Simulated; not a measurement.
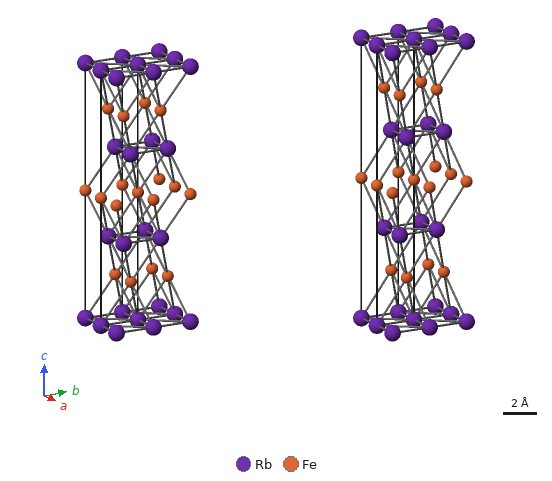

Two geometries of crystalline RbFe (built on the CuPt (L1_1)_166 type), drawn at one scale. One is the start of a relaxation, the other its converged end. Style: ball-and-stick. Shown: the conventional cell (3 times the calculation's cell), repeated 2 × 2 × 1 with one cell outlined, slightly off an axis. Lengths and directions refer to the drawn axes.

The calculation used DFT PBE, scalar-relativistic, plane waves, PAW. (plane-wave cutoff 420 eV; k-point mesh 18 × 18 × 18; occupations gaussian; smearing width 0.1 eV; collinear spin; cell and atoms relaxed; force threshold 0.01 eV/Å; at most 80 steps)

### Which one is relaxed?

The right one is the relaxed one. Case: CuPt (L1_1) type (R-3m, No. 166). No atom moves by more than 0.005 Å relative to the cell. The volume changes by +10.1 %, with a = b 3.318 → 3.322 Å (+0.1 %), c 15.851 → 17.415 Å (+9.9 %). Among the contacts that change: Fe–Rb 3.263 → 3.479 Å, Rb–Rb 3.318 → 3.322 Å. Among the angles between lasting bonds that change: Rb–Fe–Rb 118.9° → 123.0°, Rb–Fe–Rb 61.1° → 57.0°. The space group stays R-3m (No. 166). After 5 accepted moves (7 points after the start) the energy has fallen by 44.6 meV per atom. All forces vanish by symmetry, so only the cell relaxes. Pressure: 2.59 GPa at the start and 0.01 GPa at the end. At 2 points the geometry stayed and the basis and grid were re-selected for the new cell (energy shift of 1.6 meV per atom at most each time). Cost: 4.8 min on 1 thread of Intel(R) Xeon(R) 6975P-C (Granite Rapids) (shared host), peak memory 1.2 GiB.
